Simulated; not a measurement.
# Is the response still linear at 0.3 V/Å? H-BN-H chair monolayer

The dipole of a slab grows in proportion to a weak field along its normal. Does the weak-field slope carry to a strong field?

**Method.** Plane waves with PAW datasets (the program's set soft_2), PBE-D3(BJ); atoms held at their relaxed places, 18 Å of vacuum, dipole correction, cell area 5.78 Å², 18×18 k-points, smearing 0.05 eV. Without field the slab has a gap of 2.85 eV.

```tsv
run	field (V/Å)	dipole (e·Å)
run 1	−0.05	−0.14737
run 2	0.00	−0.14189
run 3	0.05	−0.13638
run 4	0.10	−0.13085
run 5	0.30	?
```

**Question.** What value belongs in the row marked “?”, and how far can the other rows tell?

A least-squares line through the 4 rows shown has slope 0.110140 and intercept −0.141876; no row lies more than 0.00001 e·Å off it. A perfect conductor with that slope would be 180.95 × 0.11014 / 5.78 = 3.45 Å thick. At 0.30 it gives 0.110140 × 0.30 + (−0.141876) = −0.10883 e·Å, beyond the rows fitted. Rounding and scatter of the rows alone allow about ±0.00005 e·Å there.

The run itself gives −0.10849 e·Å: a miss of +0.00034 e·Å. That is 1.0 % of the induced dipole, a small departure from the straight line; meanwhile the gap has gone from 2.85 eV to 2.24 eV.

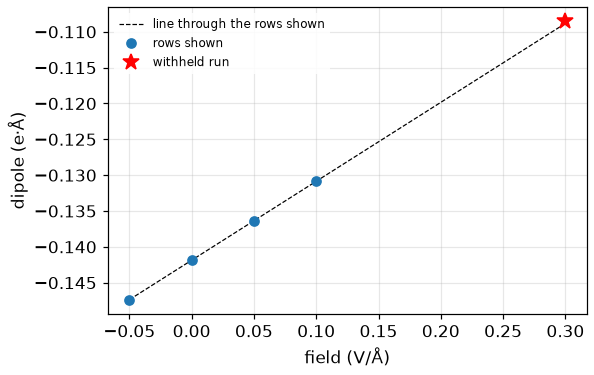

The fit and the withheld run.

Caveats: Ions are held, so this is the electronic response. Of the series that stay linear within 1 %, this collection keeps about one in seven, and it keeps all that bend. In the strongest field, at least, the program warns that the far vacuum lies low against the Fermi level, so charge may spill into it, by an amount that depends on the cell's height.

Wall times in the study that this comes from, which may hold more runs than are used here (BH2N, 4 atoms), all on 2 threads of AMD EPYC 7B13 (Zen 3), shared host:

| run | level | k-mesh | cutoff | runs | wall time |
| --- | --- | --- | --- | --- | --- |
| cell relaxation | PBE-D3(BJ) | 12×12×1 | 420 eV | 1 | 13 s |
| SCF, bands and DOS | PBE-D3(BJ) | 18×18×1 | 420 eV | 2 | 27 to 28 s each |
| SCF and bands | PBE-D3(BJ) | 18×18×1 | 420 eV | 4 | 3.5 to 3.7 s each |
| SCF | LDA | 12×12×1 | 420 eV | 2 | 1.5 to 1.6 s each |
| SCF | PBE | 12×12×1 | 420 eV | 2 | 1.5 to 1.6 s each |
| SCF | r2SCAN | 12×12×1 | 500 eV | 2 | 4.6 s each |
| SCF | HSE06 | 12×12×1 | 420 eV | 2 | 43 to 46 s each |

[Logs are printed without paths, hosts, clocks, repeated set-up lines and the standing remarks that a program may print on its own settings, such as how far it seeks lower states.]
